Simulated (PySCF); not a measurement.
# C₇H₁₃F: magnetic properties

Aim: compute the magnetic properties of C₇H₁₃F (`C[C@@H]1CC[C@H](CF)C1`).

Computed with PySCF 2.14.0 and routines of our own; the level stands in each step. Atoms count from 0.

## 1. The starting structure

21 atoms, charge 0, multiplicity 1; geometry from: GFN2-xTB.

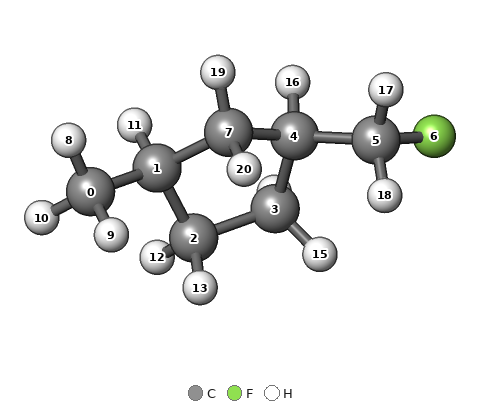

The starting geometry (carbon grey, fluorine green, hydrogen white).

## 2. Magnetic properties: GIAO PBE/pcSseg-1

What the job is given:

```
{"job": {"kind": "mag", "xc": "PBE", "basis": "pcSseg-1", "isotopologues": 2}, "charge": 0, "multiplicity": 1}
C     -2.453831     0.395728     0.727988
C     -1.215523     0.377575    -0.154885
C     -0.835588    -1.020954    -0.648259
C      0.642997    -0.916386    -1.045936
C      1.188091     0.350630    -0.350861
C      2.475206     0.102801     0.422229
F      3.503672    -0.214076    -0.434730
C      0.056210     0.825681     0.566327
H     -2.651413     1.403214     1.086984
H     -2.317870    -0.255394     1.589246
H     -3.323303     0.052565     0.172365
H     -1.379882     1.030377    -1.018225
H     -1.461301    -1.350322    -1.476228
H     -0.958538    -1.732644     0.169724
H      0.751229    -0.829758    -2.126342
H      1.198812    -1.800069    -0.733378
H      1.396377     1.117790    -1.102175
H      2.790553     0.999616     0.967118
H      2.376243    -0.738872     1.116264
H      0.086312     1.900335     0.740445
H      0.122626     0.319106     1.531859
```

With the program's defaults for keys left out, this is: GIAO PBE/pcSseg-1 magnetisability, rotational g tensor and spin-rotation constants, non-relativistic, gas phase.

On the command line:

```sh
$ OMP_NUM_THREADS=1 python excited_run.py task.json out
```

This one command runs all jobs of the session in turn.

Log:

```text
coarse grid: 16752 points
cycle   1  E = -373.6859133577  dE =  5.943e-01  |g| = 7.303e-01  |ddm| = 3.978e+00
cycle   2  E = -373.4917730902  dE =  1.941e-01  |g| = 1.191e+00  |ddm| = 1.834e+00
cycle   3  E = -373.8134168630  dE = -3.216e-01  |g| = 1.076e-01  |ddm| = 1.221e+00
cycle   4  E = -373.8155775583  dE = -2.161e-03  |g| = 4.305e-02  |ddm| = 1.260e-01
cycle   5  E = -373.8159677948  dE = -3.902e-04  |g| = 9.138e-03  |ddm| = 3.609e-02
cycle   6  E = -373.8159814292  dE = -1.363e-05  |g| = 4.478e-03  |ddm| = 1.224e-02
cycle   7  E = -373.8159850295  dE = -3.600e-06  |g| = 7.621e-04  |ddm| = 4.550e-03
final grid: 159896 points
cycle   8  E = -373.8940532460  dE = -7.037e-05  |g| = 1.673e-02  |ddm| = 5.596e-02
cycle   9  E = -373.8939282763  dE =  1.250e-04  |g| = 2.864e-02  |ddm| = 3.960e-02
cycle  10  E = -373.8941216837  dE = -1.934e-04  |g| = 2.960e-03  |ddm| = 2.673e-02
cycle  11  E = -373.8941231894  dE = -1.506e-06  |g| = 5.118e-04  |ddm| = 3.027e-03
cycle  12  E = -373.8941232332  dE = -4.381e-08  |g| = 1.272e-04  |ddm| = 5.352e-04
cycle  13  E = -373.8941232366  dE = -3.337e-09  |g| = 4.095e-05  |ddm| = 1.408e-04
cycle  14  E = -373.8941232369  dE = -3.541e-10  |g| = 1.035e-05  |ddm| = 4.274e-05
converged SCF energy = -373.8941232369

Magnetisability tensor (1e-30 J/T^2)
    -1461.21       -1.05       73.74
       -1.05    -1355.40      -20.74
       73.74      -20.74    -1389.69
isotropic -1402.10   principal values   -1508.08  -1368.06  -1330.16
isotropic susceptibility -84.436 1e-6 cm^3/mol

Inertial axes            a          b          c
rot. const./GHz      4.8904     1.0867     0.9549
chi total           -88.810    -83.223    -81.276
chi diamagnetic    -384.532  -1202.483  -1362.494
chi paramagnetic    295.723   1119.260   1281.218
quadrupole/D A       -8.398      3.735      4.663
g nuclear            0.6804     0.5652     0.5681
g electronic        -0.6794    -0.5714    -0.5748
g total              0.0010    -0.0063    -0.0066

Spin-rotation constants (kHz, H = +C I.J)
atom  isotope        aa         bb         cc
  6    19F        1.581      0.695      0.370
  8     1H       -0.497     -0.000     -0.088
  9     1H       -0.547     -0.130      0.022
 10     1H       -0.184     -0.052     -0.103
 11     1H       -0.510     -0.121      0.033
 12     1H       -0.364     -0.015     -0.089
 13     1H       -0.584     -0.118      0.030
 14     1H       -0.501     -0.059     -0.018
 15     1H       -0.387     -0.089     -0.023
 16     1H       -0.463     -0.130      0.041
 17     1H       -0.485      0.065     -0.085
 18     1H       -0.525     -0.110      0.065
 19     1H       -0.526     -0.007     -0.070
 20     1H       -0.578     -0.120      0.017
  0    13C*       0.686      0.186      0.143
  1    13C*       0.859      0.188      0.198
  2    13C*       0.855      0.178      0.195
  3    13C*       0.788      0.171      0.192
  4    13C*       0.833      0.201      0.215
  5    13C*       1.097      0.305      0.276
  7    13C*       0.784      0.195      0.205
* in the singly substituted isotopologue

Isotopologues: g along a, b, c
2H    at 8,9,10,11,12,1     0.0008    -0.0056    -0.0059
13C   at 0                  0.0011    -0.0062    -0.0066
```

It took 58 s on 1 thread of Arm Neoverse V1, shared host; peak memory 0.79 GiB.

In short:

| quantity | value |
| --- | --- |
| magnetisability | -1402·10⁻³⁰ J/T² |
| molar susceptibility | -84.4·10⁻⁶ cm³/mol |
| rotational g (a, b, c) | 0.0010, -0.0063, -0.0066 |

## 3. Magnetic properties: GIAO CAM-B3LYP/cc-pVDZ, grid 4

The job, as its differences from that of step 2:

```diff
@@ -1,2 +1,2 @@
-{"job": {"kind": "mag", "xc": "PBE", "basis": "pcSseg-1", "isotopologues": 2}, "charge": 0, "multiplicity": 1}
+{"job": {"kind": "mag", "xc": "CAM-B3LYP", "basis": "cc-pVDZ", "grid": 4, "scf": {"level_shift": 0.1}}, "charge": 0, "multiplicity": 1}
 C     -2.453831     0.395728     0.727988
```

With the program's defaults for keys left out, this is: GIAO CAM-B3LYP/cc-pVDZ magnetisability, rotational g tensor and spin-rotation constants, non-relativistic, gas phase.

Log:

```text
final grid: 433296 points
cycle   1  E = -374.1678394396  dE =  1.193e+00  |g| = 5.668e-01  |ddm| = 7.964e+00
cycle   2  E = -374.1840841710  dE = -1.624e-02  |g| = 5.622e-01  |ddm| = 1.522e+00
cycle   3  E = -374.2328929927  dE = -4.881e-02  |g| = 3.994e-02  |ddm| = 6.208e-01
cycle   4  E = -374.2332498902  dE = -3.569e-04  |g| = 1.974e-02  |ddm| = 1.032e-01
cycle   5  E = -374.2333456942  dE = -9.580e-05  |g| = 3.224e-03  |ddm| = 4.177e-02
cycle   6  E = -374.2333483275  dE = -2.633e-06  |g| = 9.317e-04  |ddm| = 6.873e-03
cycle   7  E = -374.2333485687  dE = -2.411e-07  |g| = 2.800e-04  |ddm| = 2.481e-03
cycle   8  E = -374.2333485964  dE = -2.767e-08  |g| = 4.692e-05  |ddm| = 8.512e-04
cycle   9  E = -374.2333485975  dE = -1.179e-09  |g| = 1.366e-05  |ddm| = 2.014e-04
cycle  10  E = -374.2333485976  dE = -8.811e-11  |g| = 3.469e-06  |ddm| = 5.568e-05
level shift removed, Fock matrix diagonalised once more
converged SCF energy = -374.2333485976

Magnetisability tensor (1e-30 J/T^2)
    -1462.29       -1.38       69.57
       -1.38    -1367.11      -18.53
       69.57      -18.53    -1401.28
isotropic -1410.23   principal values   -1508.33  -1378.27  -1344.08
isotropic susceptibility -84.926 1e-6 cm^3/mol

Inertial axes            a          b          c
rot. const./GHz      4.8904     1.0867     0.9549
chi total           -88.830    -83.827    -82.121
chi diamagnetic    -383.621  -1201.512  -1361.534
chi paramagnetic    294.791   1117.685   1279.413
quadrupole/D A       -8.336      3.694      4.641
g nuclear            0.6804     0.5652     0.5681
g electronic        -0.6773    -0.5706    -0.5739
g total              0.0032    -0.0055    -0.0058

Spin-rotation constants (kHz, H = +C I.J)
atom  isotope        aa         bb         cc
  6    19F        1.136      0.490      0.211
  8     1H       -0.502     -0.003     -0.089
  9     1H       -0.549     -0.131      0.021
 10     1H       -0.186     -0.055     -0.105
 11     1H       -0.512     -0.123      0.031
 12     1H       -0.373     -0.016     -0.090
 13     1H       -0.583     -0.118      0.028
 14     1H       -0.509     -0.061     -0.021
 15     1H       -0.389     -0.090     -0.025
 16     1H       -0.467     -0.133      0.039
 17     1H       -0.498      0.061     -0.088
 18     1H       -0.529     -0.112      0.061
 19     1H       -0.532     -0.009     -0.071
 20     1H       -0.582     -0.120      0.016
  0    13C*       0.576      0.155      0.119
  1    13C*       0.722      0.159      0.171
  2    13C*       0.718      0.148      0.167
  3    13C*       0.653      0.142      0.162
  4    13C*       0.699      0.172      0.187
  5    13C*       0.938      0.264      0.240
  7    13C*       0.656      0.166      0.177
* in the singly substituted isotopologue
```

Run time: 98 s. Hardware: 1 thread of Arm Neoverse V1, shared host; peak memory 0.96 GiB.

Key values:

| quantity | value |
| --- | --- |
| magnetisability | -1410·10⁻³⁰ J/T² |
| molar susceptibility | -84.9·10⁻⁶ cm³/mol |
| rotational g (a, b, c) | 0.0032, -0.0055, -0.0058 |

## 4. Magnetic properties: GIAO HCTH407/ANO-RCC-VDZP

The job, as its differences from that of step 3:

```diff
@@ -1,4 +1,4 @@
-{"job": {"kind": "mag", "xc": "CAM-B3LYP", "basis": "cc-pVDZ", "grid": 4, "scf": {"level_shift": 0.1}}, "charge": 0, "multiplicity": 1}
+{"job": {"kind": "mag", "xc": "HCTH407", "basis": "ANO-RCC-VDZP", "scf": {"max_cycle": 84}}, "charge": 0, "multiplicity": 1}
 C     -2.453831     0.395728     0.727988
-C     -1.215523     0.377575    -0.154885
+C     -2.330000     0.393913     0.639701
 C     -0.835588    -1.020954    -0.648259
```

With the program's defaults for keys left out, this is: GIAO HCTH407/ANO-RCC-VDZP magnetisability, rotational g tensor and spin-rotation constants, non-relativistic, gas phase.

Log:

```text
final grid: 159896 points
cycle   1  E = -310.6860857301  dE =  2.086e+01  |g| = 1.258e+00  |ddm| = 3.033e+02
cycle   2  E = -306.8136023020  dE =  3.872e+00  |g| = 2.402e+00  |ddm| = 2.323e+01
cycle   3  E = -310.6763755686  dE = -3.863e+00  |g| = 1.148e+00  |ddm| = 1.684e+01
cycle   4  E = -310.7671382924  dE = -9.076e-02  |g| = 1.055e+00  |ddm| = 1.011e+01
cycle   5  E = -311.0760689401  dE = -3.089e-01  |g| = 5.861e-01  |ddm| = 8.366e+00
cycle   6  E = -311.1479330626  dE = -7.186e-02  |g| = 4.723e-01  |ddm| = 8.023e+00
cycle   7  E = -310.8108741696  dE =  3.371e-01  |g| = 9.627e-01  |ddm| = 4.944e+00
cycle   8  E = -311.0535910958  dE = -2.427e-01  |g| = 7.056e-01  |ddm| = 1.041e+00
cycle   9  E = -310.8033004995  dE =  2.503e-01  |g| = 9.391e-01  |ddm| = 1.716e+00
cycle  10  E = -310.7876823489  dE =  1.562e-02  |g| = 9.845e-01  |ddm| = 9.540e-01
cycle  11  E = -310.8478513890  dE = -6.017e-02  |g| = 9.299e-01  |ddm| = 9.285e-01
cycle  12  E = -311.0237404823  dE = -1.759e-01  |g| = 7.204e-01  |ddm| = 7.150e-01
cycle  13  E = -310.9090379474  dE =  1.147e-01  |g| = 8.906e-01  |ddm| = 6.588e-01
cycle  14  E = -310.9085398193  dE =  4.981e-04  |g| = 8.924e-01  |ddm| = 5.997e-02
cycle  15  E = -311.0325491967  dE = -1.240e-01  |g| = 6.161e-01  |ddm| = 7.463e+00
cycle  16  E = -310.6622265139  dE =  3.703e-01  |g| = 1.101e+00  |ddm| = 7.182e+00
cycle  17  E = -310.6693135288  dE = -7.087e-03  |g| = 1.080e+00  |ddm| = 1.078e+00
cycle  18  E = -310.8665716834  dE = -1.973e-01  |g| = 8.972e-01  |ddm| = 1.524e+00
cycle  19  E = -310.9283227877  dE = -6.175e-02  |g| = 8.759e-01  |ddm| = 1.722e+00
cycle  20  E = -310.6922350157  dE =  2.361e-01  |g| = 1.075e+00  |ddm| = 1.375e+00
cycle  21  E = -310.2200616711  dE =  4.722e-01  |g| = 1.253e+00  |ddm| = 2.590e+00
cycle  22  E = -310.9524491602  dE = -7.324e-01  |g| = 6.717e-01  |ddm| = 3.800e+00
cycle  23  E = -311.1666469256  dE = -2.142e-01  |g| = 4.456e-01  |ddm| = 3.206e+00
cycle  24  E = -311.0095975489  dE =  1.570e-01  |g| = 6.452e-01  |ddm| = 7.320e+00
cycle  25  E = -311.2380942210  dE = -2.285e-01  |g| = 2.713e-01  |ddm| = 4.194e+00
cycle  26  E = -311.2768970608  dE = -3.880e-02  |g| = 1.265e-01  |ddm| = 1.950e+00
cycle  27  E = -311.2804098619  dE = -3.513e-03  |g| = 8.051e-02  |ddm| = 6.364e-01
cycle  28  E = -311.2824121348  dE = -2.002e-03  |g| = 4.179e-02  |ddm| = 4.012e-01
cycle  29  E = -311.2801190294  dE =  2.293e-03  |g| = 7.696e-02  |ddm| = 4.662e-01
cycle  30  E = -311.2814164718  dE = -1.297e-03  |g| = 5.527e-02  |ddm| = 1.868e-01
cycle  31  E = -311.2817315485  dE = -3.151e-04  |g| = 5.629e-02  |ddm| = 3.180e-01
cycle  32  E = -311.2829584874  dE = -1.227e-03  |g| = 2.501e-02  |ddm| = 1.348e-01
cycle  33  E = -311.2832412768  dE = -2.828e-04  |g| = 6.520e-03  |ddm| = 5.698e-02
cycle  34  E = -311.2832584217  dE = -1.714e-05  |g| = 3.062e-03  |ddm| = 3.417e-02
cycle  35  E = -311.2832629390  dE = -4.517e-06  |g| = 6.914e-04  |ddm| = 1.093e-02
cycle  36  E = -311.2832625262  dE =  4.128e-07  |g| = 1.095e-03  |ddm| = 6.072e-03
cycle  37  E = -311.2832629695  dE = -4.433e-07  |g| = 5.186e-04  |ddm| = 2.636e-03
cycle  38  E = -311.2832629597  dE =  9.836e-09  |g| = 5.352e-04  |ddm| = 2.439e-03
cycle  39  E = -311.2832630750  dE = -1.153e-07  |g| = 1.714e-04  |ddm| = 2.265e-03
cycle  40  E = -311.2832630287  dE =  4.631e-08  |g| = 3.315e-04  |ddm| = 2.178e-03
cycle  41  E = -311.2832630816  dE = -5.286e-08  |g| = 1.182e-04  |ddm| = 1.754e-03
cycle  42  E = -311.2832630877  dE = -6.063e-09  |g| = 2.889e-05  |ddm| = 4.668e-04
cycle  43  E = -311.2832630876  dE =  1.978e-11  |g| = 2.955e-05  |ddm| = 2.886e-04
converged SCF energy = -311.2832630876

Magnetisability tensor (1e-30 J/T^2)
    -1213.06       24.36      306.07
       24.36     -827.69      -90.99
      306.07      -90.99     -926.24
isotropic -989.00   principal values   -1415.92   -852.58   -698.48
isotropic susceptibility -59.559 1e-6 cm^3/mol

Inertial axes            a          b          c
rot. const./GHz      4.8788     0.9552     0.8461
chi total           -78.072    -54.456    -46.147
chi diamagnetic    -388.736  -1353.909  -1519.163
chi paramagnetic    310.664   1299.453   1473.016
quadrupole/D A      -27.523     16.228     11.295
g nuclear            0.6797     0.5546     0.5581
g electronic        -0.7120    -0.5831    -0.5855
g total             -0.0323    -0.0285    -0.0274

Spin-rotation constants (kHz, H = +C I.J)
atom  isotope        aa         bb         cc
  6    19F        1.641      0.480      0.263
  8     1H       -0.195      0.022     -0.039
  9     1H       -0.407     -0.089      0.034
 10     1H       -0.035     -0.002     -0.045
 11     1H        0.149     -0.008     -0.002
 12     1H       -0.421      0.005     -0.044
 13     1H       -0.363     -0.071      0.082
 14     1H       -0.458     -0.046     -0.009
 15     1H       -0.360     -0.081     -0.013
 16     1H       -0.419     -0.112      0.049
 17     1H       -0.497      0.058     -0.083
 18     1H       -0.527     -0.097      0.055
 19     1H       -0.569     -0.002     -0.017
 20     1H       -0.572     -0.048      0.077
  0    13C*      -0.477     -0.359     -0.265
  1    13C*      -0.783     -0.394     -0.296
  2    13C*       1.394      0.162      0.292
  3    13C*       0.810      0.166      0.190
  4    13C*       0.887      0.188      0.207
  5    13C*       1.039      0.256      0.235
  7    13C*       1.233      0.156      0.307
* in the singly substituted isotopologue
```

It took 6.6 min on 1 thread of Arm Neoverse V1, shared host; peak memory 0.75 GiB.

It converged, yet the result is unsound: one atom of the first bond was moved so that the bond is 0.1 times as long.

## 5. Magnetic properties side by side

| level | ξ (10⁻³⁰ J/T²) | g(a) | g(b) | gap (eV) | functions | time |
| --- | --- | --- | --- | --- | --- | --- |
| GIAO PBE/pcSseg-1 | -1402 | 0.0010 | -0.0063 | 7.60 | 201 | 58 s |
| GIAO CAM-B3LYP/cc-pVDZ, grid 4 | -1410 | 0.0032 | -0.0055 | 12.50 | 177 | 98 s |

## 6. Outcome

| quantity | value |
| --- | --- |
| magnetisability (step 2, GIAO PBE/pcSseg-1) | -1402·10⁻³⁰ J/T² |
| molar susceptibility (step 2, GIAO PBE/pcSseg-1) | -84.4·10⁻⁶ cm³/mol |
| rotational g (a, b, c) (step 2, GIAO PBE/pcSseg-1) | 0.0010, -0.0063, -0.0066 |
| magnetisability over the levels | -1410 to -1402·10⁻³⁰ J/T² |
| runs | 0 failed, 1 ended on unsound input |

**Reading.** The magnetisability spreads by 0.6 % over 2 levels, from GIAO CAM-B3LYP/cc-pVDZ, grid 4 (98 s) to GIAO PBE/pcSseg-1 (58 s); the runs took 58 s to 98 s. Two levels can agree by chance, so this spread shows no convergence. Vibrational averaging and real surroundings are missing from these values.
